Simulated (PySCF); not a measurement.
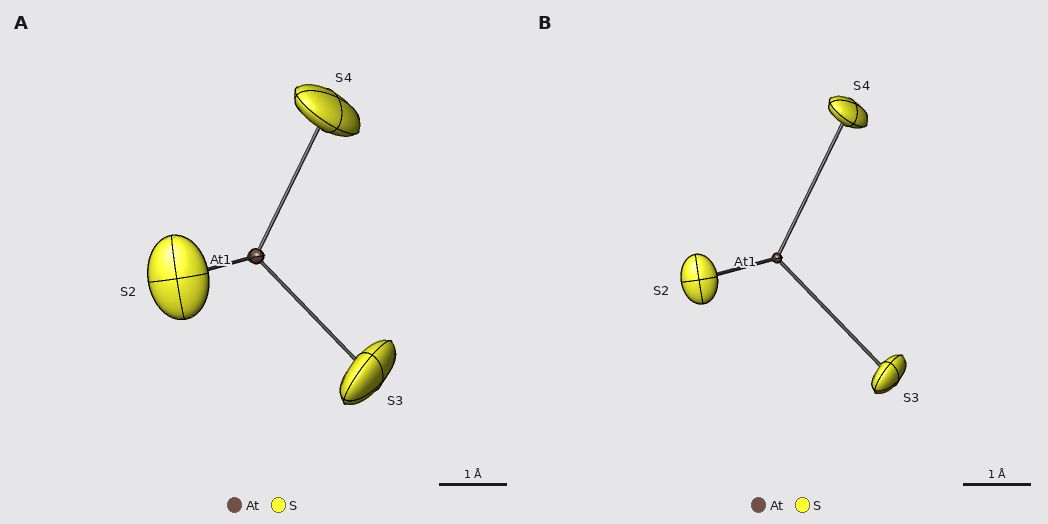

Displacement ellipsoids at the 50 % level, scaled by 3, from the internal vibrations of the free molecule (harmonic, no overall translation or rotation; no half-axis is drawn under 0.075 Å). The species has charge −1 and is a spin singlet. Vibrations computed with RKS-based PBE0, At def2-SVPD with ECP60, S def2-SVPD; scalar-relativistic core potentials; density fitting (PySCF 2.14.0). One panel is for 200 K, the other for 600 K.

Question: Which panel is for 600 K?

Answer: A.

Question: How much does the mean-square displacement of S2 grow, and why?

Answer: U_eq goes from 0.0038 to 0.0105 Å², a factor of 2.8. Modes below kT (417 cm⁻¹ at 600 K) grow about in proportion to T, and the lowest lies at 112 cm⁻¹; the mean-square amplitude of a mode is its zero-point value times coth(ħω/2kT), which comes close to 1 only above about 3kT.

The PySCF run behind this (4 atoms in its input) took 59 s of wall time on 4 threads (processor not recorded).
